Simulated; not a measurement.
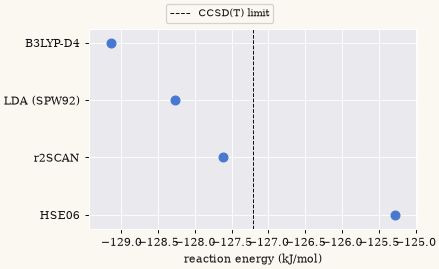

Electronic reaction energy of BSi₂H₇SO ([SiH3]O[SiH2]BS) + CH₅N (CN) → CH₆BNS (CNBS) + Si₂H₆O ([SiH3]O[SiH3]) (SMILES in brackets) at several levels (functionals in def2-TZVPP unless a basis is named), isolated molecules at PBE0-D4 triple-zeta geometries, minima by their frequencies, no zero-point or thermal terms. The line is frozen-core CCSD(T) at the basis limit (MP2 extrapolated from triple and quadruple zeta, plus CCSD(T) less MP2 in a smaller set). No dispersion term is added to r2SCAN and HSE06.

What range do the values span, the line included?

From −129.1 kJ/mol (B3LYP-D4) to −125.3 kJ/mol (HSE06).

Give the values.

```
        level  kJ/mol  less CCSD(T) limit
     B3LYP-D4  −129.1                −1.9
  LDA (SPW92)  −128.3                −1.1
       r2SCAN  −127.6                −0.4
        HSE06  −125.3                 1.9
CCSD(T) limit  −127.2                 0.0
```

Known limits of this run: one conformer of each flexible molecule.
